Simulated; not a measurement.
**Run report: GeSiH7O2F, geometry relaxation (part 1 of 2)**

GeSiH7O2F, computed with RKS BHLYP/def2-SVP.

The input holds or restrains some coordinates. It belongs to a series of runs on one base structure; here: pulled along the bonds that form and break, towards end A.

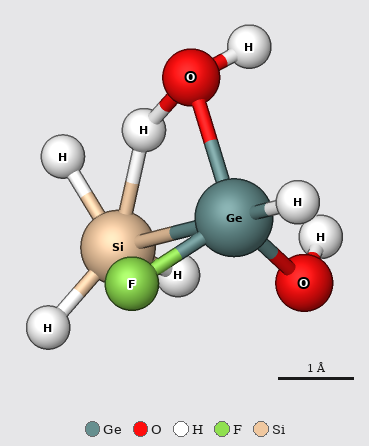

**Figure 1.** The input geometry (ball-and-stick view, seen at a tilt). Sticks mark near contacts. Bond lengths as drawn: F–Ge 1.68 Å, Ge–H 1.55 Å, Ge–O 1.77 to 2.12 Å, Ge–Si 2.61 Å, H–O 1.01 to 1.26 Å and H–Si 1.46 to 1.68 Å.

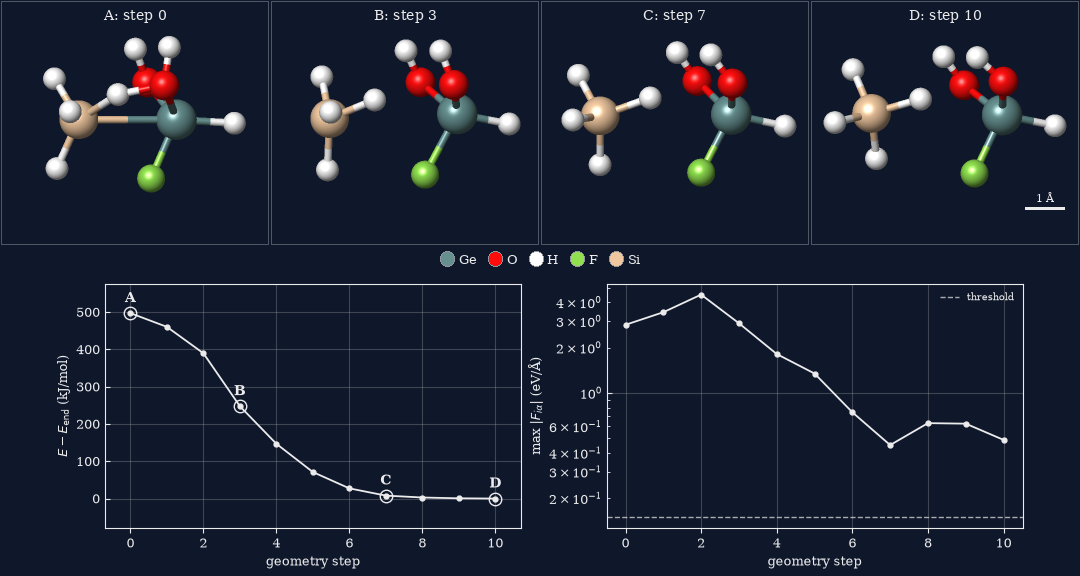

**Figure 2.** Frames of the restrained relaxation (ball-and-stick view, seen at a tilt) above the curves, on which the letters mark them (the first geometry is step 0 here and step 1 in the log).

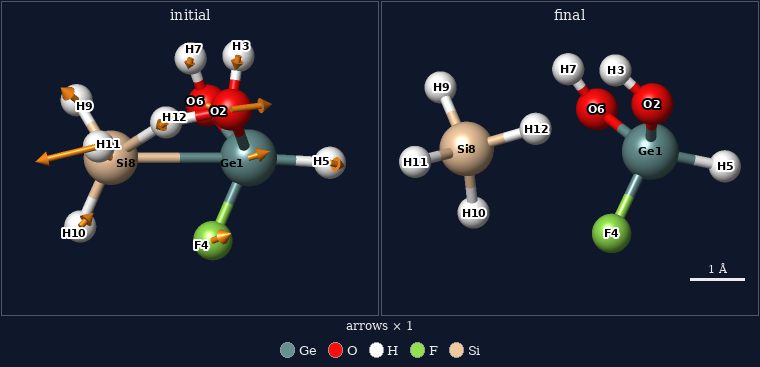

**Figure 3.** Before (left) and after (right) the restrained relaxation, at one scale (ball-and-stick view, seen at a tilt). The orange arrows give the displacements, at true length. The largest move after the best rigid fit is that of H11, 1.22 Å. Largest moves by element: H 1.22 Å, O 0.85 Å, Si 0.59 Å, F 0.50 Å, Ge 0.43 Å. Among the contacts that change: O2–H12 1.264 → 2.228 Å, Ge1–Si8 2.610 → 3.523 Å, Ge1–O2 2.120 → 1.758 Å, Si8–H12 1.676 → 1.467 Å. Bonds break: Ge1–Si8 (2.61 → 3.52 Å). Among the angles that change: H11–Si8–H12 51.0° → 108.2°, H10–Si8–H12 140.6° → 111.5°, Ge1–O6–H7 109.5° → 119.1°. The energy falls by 497.1 kJ/mol in 10 geometry steps. The largest force component goes from 2.8 to 0.49 eV/Å. (Atoms are counted from 1 in the order of the input.)

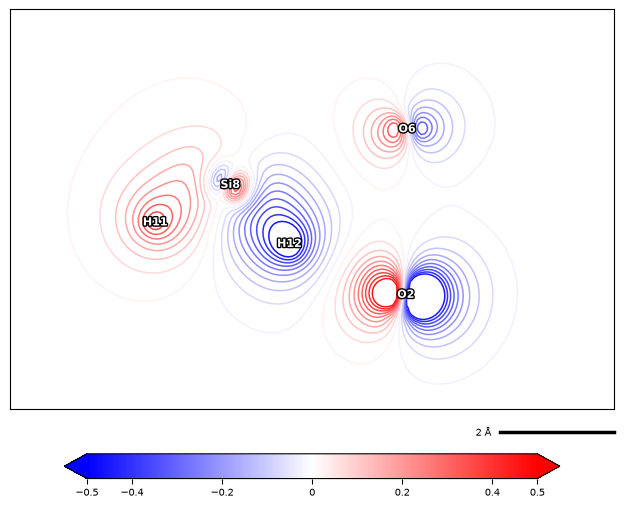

**Figure 4.** The HOMO on the plane of atoms H11, Si8 and H12 (values in Å⁻³ᐟ²; the overall sign is arbitrary). It lies mainly on O2 (35 %), Si8 (20 %) and H12 (15 %). Its energy is −10.63 eV.

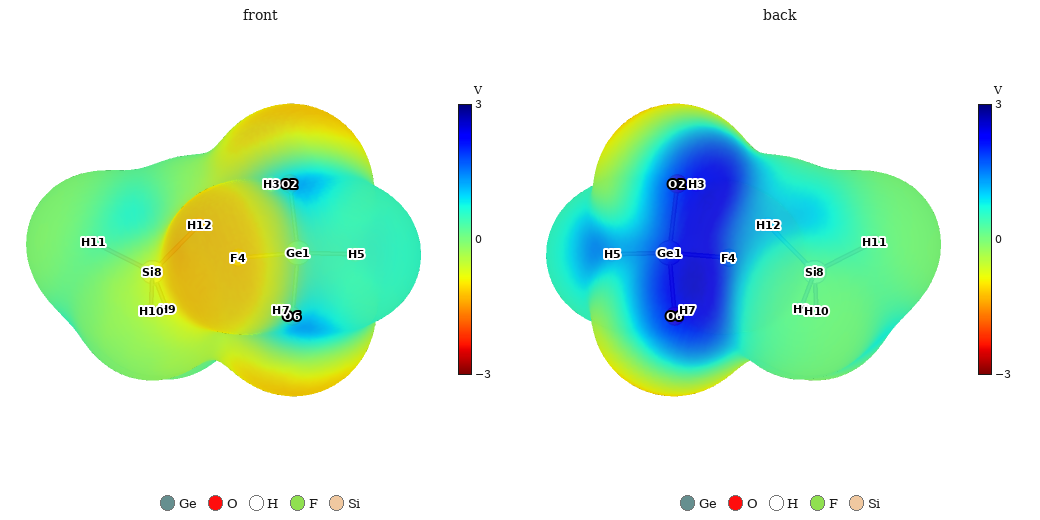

**Figure 5.** The electrostatic potential painted on the density surface at 0.001 e/bohr³, seen at a tilt and from behind; red is negative and blue positive. A positive charge is drawn to the negative regions and a negative charge to the positive ones.

The input and output of the run follow.

## Input
```yaml
crystal:
  periodic: [false, false, false]
  atoms:
    - { symbol: Ge, position_ang: [0.0, 0.0, 0.0] }
    - { symbol: O, position_ang: [0.0, 0.0, 2.12] }
    - { symbol: H, position_ang: [-0.9095, -0.2814, 2.4571] }
    - { symbol: F, position_ang: [1.5842, 0.0, -0.5594] }
    - { symbol: H, position_ang: [-0.73, 1.2648, -0.5162] }
    - { symbol: O, position_ang: [-0.8337, -1.4443, -0.5894] }
    - { symbol: H, position_ang: [-1.2883, -1.91, 0.183] }
    - { symbol: Si, position_ang: [1.3622, -2.0686, 0.823] }
    - { symbol: H, position_ang: [0.5435, -3.2713, 0.7008] }
    - { symbol: H, position_ang: [2.5654, -2.215, 0.0091] }
    - { symbol: H, position_ang: [1.7408, -1.8783, 2.2202] }
    - { symbol: H, position_ang: [0.69, -1.0478, 1.9692] }
basis:
  gaussian: { orbitals: def2-SVP }
hamiltonian:
  xc: { name: BHLYP }
relax:
  f_tol: 0.15
  max_steps: 25
  restrain:
    - { distance: [0, 7], at: 3.51, k: 30.0 }
    - { distance: [11, 1], at: 2.21, k: 30.0 }
    - { distance: [0, 1], at: 1.77, k: 30.0 }
    - { distance: [11, 7], at: 1.46, k: 30.0 }
output:
  orbitals: {}
```

Command:
```bash
dft run input.yaml --threads 4 --pin off --max-ram 5120MiB --backend cpu --events-out ev --progress --plain --runs-dir out
```

## Output
```
The last accepted step is kept in [file] (removed where the run ends without a failure and the disk answers)
Engine: dft, x86_64-unknown-linux-gnu
Functional definition: BHLYP
  parameter a = 0.5
  exchange = (1 - a)*b88_x + a*exact_x
  correlation = lyp_c
1313 factors; integrals over basis functions are off by at most 5.2e-4 eV
mean field evaluation 1: about -71291.5649 eV, gradient 6.3e1 eV
mean field evaluation 2: about -71286.6994 eV, gradient 8.3e1 eV
mean field evaluation 4: about -71298.4750 eV, gradient 2.6e0 eV
mean field evaluation 8: about -71298.5243 eV, gradient 1.7e-1 eV
mean field evaluation 16: about -71298.5244 eV, gradient 1.0e-4 eV
mean field -71298.52436726 eV, -2620.1724426211 hartree, gradient 4.4e-5 eV, S^2 0.000000; 0 other end points of the search recorded, 0 dependent functions left out
the calculation of the forces begins
reference -71298.52454823 eV, -2620.1724492717 hartree; 39, 39 occupied and 88, 88 virtual orbitals, 1313 factors
relax step   1: F+E_penalty+E_count = -71298.52436726 eV  Δ(F+E_penalty+E_count) = +0.000e0 eV  max|allowed force component| = 2.840e0 eV/Å  E_restraint = 28.11983113 eV  max|allowed force component, restraints' pulls added| = 2.504e1 eV/Å  Δτ_max = 0.0000 Å  (30 SCF iters, accepted)
  distance Ge 0 - Si 7 = 2.6100 Å
  distance H 11 - O 1 = 1.2636 Å
  distance Ge 0 - O 1 = 2.1200 Å
  distance H 11 - Si 7 = 1.6756 Å
these checks for a lower state are left out or cut short: starts, cluster_reference, orbital_swaps, neighbouring_geometries, increment
1313 factors; integrals over basis functions are off by at most 4.3e-4 eV
mean field -71298.90559434 eV, -2620.1864524582 hartree, gradient 1.9e-5 eV, S^2 0.000000; 0 other end points of the search recorded, 0 dependent functions left out
[... from here on the field's lines of each further geometry are left out, up to the last ...]
relax step   2: F+E_penalty+E_count = -71298.90559434 eV  Δ(F+E_penalty+E_count) = -3.812e-1 eV  max|allowed force component| = 3.443e0 eV/Å  E_restraint = 12.53603257 eV  max|allowed force component, restraints' pulls added| = 1.819e1 eV/Å  Δτ_max = 0.1948 Å  (39 SCF iters, accepted)
relax step   3: F+E_penalty+E_count = -71299.63953118 eV  Δ(F+E_penalty+E_count) = -7.339e-1 eV  max|allowed force component| = 4.507e0 eV/Å  E_restraint = 3.37089798 eV  max|allowed force component, restraints' pulls added| = 7.762e0 eV/Å  Δτ_max = 0.1949 Å  (37 SCF iters, accepted)
relax step   4: F+E_penalty+E_count = -71301.11064222 eV  Δ(F+E_penalty+E_count) = -1.471e0 eV  max|allowed force component| = 2.910e0 eV/Å  E_restraint = 0.28572630 eV  max|allowed force component, restraints' pulls added| = 2.582e0 eV/Å  Δτ_max = 0.1919 Å  (30 SCF iters, accepted)
relax step   5: F+E_penalty+E_count = -71302.15497197 eV  Δ(F+E_penalty+E_count) = -1.044e0 eV  max|allowed force component| = 1.817e0 eV/Å  E_restraint = 0.05147340 eV  max|allowed force component, restraints' pulls added| = 1.817e0 eV/Å  Δτ_max = 0.1950 Å  (31 SCF iters, accepted)
relax step   6: F+E_penalty+E_count = -71302.93965483 eV  Δ(F+E_penalty+E_count) = -7.847e-1 eV  max|allowed force component| = 1.348e0 eV/Å  E_restraint = 0.01413775 eV  max|allowed force component, restraints' pulls added| = 1.348e0 eV/Å  Δτ_max = 0.1972 Å  (30 SCF iters, accepted)
relax step   7: F+E_penalty+E_count = -71303.39345225 eV  Δ(F+E_penalty+E_count) = -4.538e-1 eV  max|allowed force component| = 7.451e-1 eV/Å  E_restraint = 0.00379603 eV  max|allowed force component, restraints' pulls added| = 7.628e-1 eV/Å  Δτ_max = 0.2000 Å  (30 SCF iters, accepted)
relax step   8: F+E_penalty+E_count = -71303.59467610 eV  Δ(F+E_penalty+E_count) = -2.012e-1 eV  max|allowed force component| = 4.515e-1 eV/Å  E_restraint = 0.00521639 eV  max|allowed force component, restraints' pulls added| = 4.284e-1 eV/Å  Δτ_max = 0.2000 Å  (30 SCF iters, accepted)
relax step   9: F+E_penalty+E_count = -71303.64744523 eV  Δ(F+E_penalty+E_count) = -5.277e-2 eV  max|allowed force component| = 6.313e-1 eV/Å  E_restraint = 0.01223299 eV  max|allowed force component, restraints' pulls added| = 2.448e-1 eV/Å  Δτ_max = 0.1946 Å  (29 SCF iters, accepted)
relax step  10: F+E_penalty+E_count = -71303.66952031 eV  Δ(F+E_penalty+E_count) = -2.208e-2 eV  max|allowed force component| = 6.262e-1 eV/Å  E_restraint = 0.01423792 eV  max|allowed force component, restraints' pulls added| = 1.879e-1 eV/Å  Δτ_max = 0.1123 Å  (30 SCF iters, accepted)
the calculation of the forces begins
reference -71303.67677175 eV, -2620.3617899938 hartree; 39, 39 occupied and 88, 88 virtual orbitals, 1313 factors
relax step  11: F+E_penalty+E_count = -71303.67658653 eV  Δ(F+E_penalty+E_count) = -7.066e-3 eV  max|allowed force component| = 4.885e-1 eV/Å  E_restraint = 0.01043518 eV  max|allowed force component, restraints' pulls added| = 1.162e-1 eV/Å  Δτ_max = 0.1030 Å  (30 SCF iters, accepted)
  distance Ge 0 - Si 7 = 3.5232 Å
  distance H 11 - O 1 = 2.2279 Å
  distance Ge 0 - O 1 = 1.7578 Å
  distance H 11 - Si 7 = 1.4673 Å
1313 factors; integrals over basis functions are off by at most 6.5e-4 eV
mean field evaluation 96: about -71303.6350 eV, gradient 1.4e0 eV
mean field -71303.67658653 eV, -2620.3617831871 hartree, gradient 1.9e-5 eV, S^2 0.000000; 1 other end points of the search recorded, 0 dependent functions left out
the calculation of the forces begins
reference -71303.67677175 eV, -2620.3617899938 hartree; 39, 39 occupied and 88, 88 virtual orbitals, 1313 factors
Total energy: -71303.67677175 eV, -2620.3617899938 hartree
Atom 0 at    -0.289539     0.313616     0.000835 Å, force    -0.200513     0.229942     0.312713 eV/Å
Atom 1 at    -0.567992     0.507858     1.725531 Å, force    -0.350410     0.488475    -0.473766 eV/Å
Atom 2 at    -0.706140    -0.268621     2.257327 Å, force     0.043959    -0.057983    -0.010647 eV/Å
Atom 3 at     1.412564     0.367995    -0.251174 Å, force     0.023758     0.058654    -0.034709 eV/Å
Atom 4 at    -0.878163     1.455637    -0.794035 Å, force    -0.020427    -0.021355     0.052591 eV/Å
Atom 5 at    -0.831271    -1.237479    -0.593637 Å, force    -0.025414     0.041353    -0.047179 eV/Å
Atom 6 at    -1.115144    -1.900268     0.030350 Å, force    -0.009748     0.007490     0.021251 eV/Å
Atom 7 at     1.550609    -2.407432     1.274668 Å, force     0.239487    -0.457284     0.002993 eV/Å
Atom 8 at     0.587972    -3.525551     1.108107 Å, force    -0.029137    -0.001065     0.008241 eV/Å
Atom 9 at     2.208332    -2.123007    -0.006659 Å, force     0.042732    -0.014452    -0.039699 eV/Å
Atom 10 at     2.540292    -2.794927     2.295931 Å, force     0.096470    -0.048652     0.087502 eV/Å
Atom 11 at     0.813079    -1.239721     1.770156 Å, force     0.189241    -0.225122     0.120709 eV/Å
Dipole moment:    -0.431357    -0.222317     0.217747 e Å
```

Run time: the BHLYP/def2-SVP relaxation behind this (12 atoms in its input) needed 12 s (wall time) on 4 threads of AMD EPYC 9R45 (Zen 5), with a peak memory of 0.36 GiB. The host was shared, so the time is rough. The program was a development build.
